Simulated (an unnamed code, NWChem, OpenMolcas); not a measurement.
A small benchmark: dipole moment

10 molecules of light elements (H to F); the dipole moment in D, computed less measured. Shapes, held fixed at every level: PBE0-D4/def2-TZVP. No vibrational averaging. Dipoles are compared by magnitude; molecules under 1 D, whose direction can flip, are left out. Programs: unnamed code, NWChem 7.3.0, OpenMolcas 26.06. Measured values: NIST CCCBDB.

Levels: A = HF/STO-3G; B = r2SCAN-D4/def2-TZVPP; C = B3LYP/6-31G* (spherical functions); D = B3LYP-D4/def2-TZVPP.

| molecule | measured | A | B | C | D |
| --- | --- | --- | --- | --- | --- |
| HOF (hypofluorous acid) | 2.23 | -0.75 | -0.30 | -0.26 | -0.27 |
| H2CO (formaldehyde) | 2.33 | -0.83 | -0.10 | -0.19 | -0.02 |
| CHF3 (trifluoromethane) | 1.65 | -0.56 | -0.15 | -0.26 | -0.08 |
| C2F3N (cyanotrifluoromethane) | 1.33 | +0.08 | +0.16 | +0.14 | +0.07 |
| CH4O (methanol) | 1.70 | -0.22 | -0.10 | -0.04 | -0.06 |
| C2H4O (acetaldehyde) | 2.69 | -0.90 | +0.08 | -0.08 | +0.11 |
| C2H5N (N-methylmethanimine) | 1.53 | -0.01 | -0.10 | -0.13 | -0.06 |
| C3H3NO (oxazole) | 1.50 | +0.08 | +0.07 | +0.05 | +0.06 |
| C2H7N (dimethylamine) | 1.03 | +0.16 | -0.13 | -0.05 | -0.10 |
| C3H6O (SMILES CC(C)=O) | 2.88 | -0.97 | +0.09 | -0.09 | +0.11 |

Q: Which level does best on this set, which worst, and which err to one side?

A: 
```tsv
level	kind	mean error	mean absolute error	worst case
HF/STO-3G	Hartree–Fock	-0.392	0.456	C3H6O
r2SCAN-D4/def2-TZVPP	meta-GGA	-0.048	0.128	HOF
B3LYP/6-31G* (spherical functions)	global hybrid	-0.091	0.129	HOF
B3LYP-D4/def2-TZVPP	global hybrid	-0.024	0.094	HOF
```

On this set B3LYP-D4/def2-TZVPP has the smallest mean absolute error and HF/STO-3G the largest. HF/STO-3G is too low in 7 of 10; B3LYP/6-31G* (spherical functions) is too low in 8 of 10. All levels miss HOF on one side, which points to its shape or to the tabulated value. The levels differ in basis as well as in method. The tabulated values of HOF, C2F3N are in doubt (older tables, estimates, or at odds with other calculations) and kept here. Over the 8 molecules whose values aren't doubted the mean absolute errors are A 0.466; B 0.103; C 0.111; D 0.075. The smallest two are near a tie. The set is small.

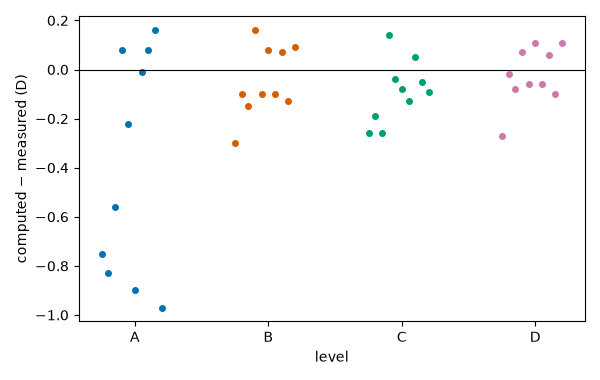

Errors of each level, one point a molecule.

Wall time of the runs: B3LYP-D4/def2-TZVPP single point in the unnamed code (10 runs, 3 to 10 atoms), 0.41 to 4.8 s each on 2 to 4 threads; r2SCAN-D4/def2-TZVPP single point in the unnamed code (10 runs, 3 to 10 atoms), 0.71 to 6 s each on 2 to 4 threads; PBE0-D4/def2-TZVP vibrational analysis in the unnamed code (10 runs, 3 to 10 atoms), 3.3 s to 2.3 min each on 2 to 4 threads. They ran on various AMD EPYC, Arm Neoverse and Intel Xeon processors (where recorded). Each time covers all that its run computed. Some hosts were shared, so the times are rough. The unnamed code was a development build.
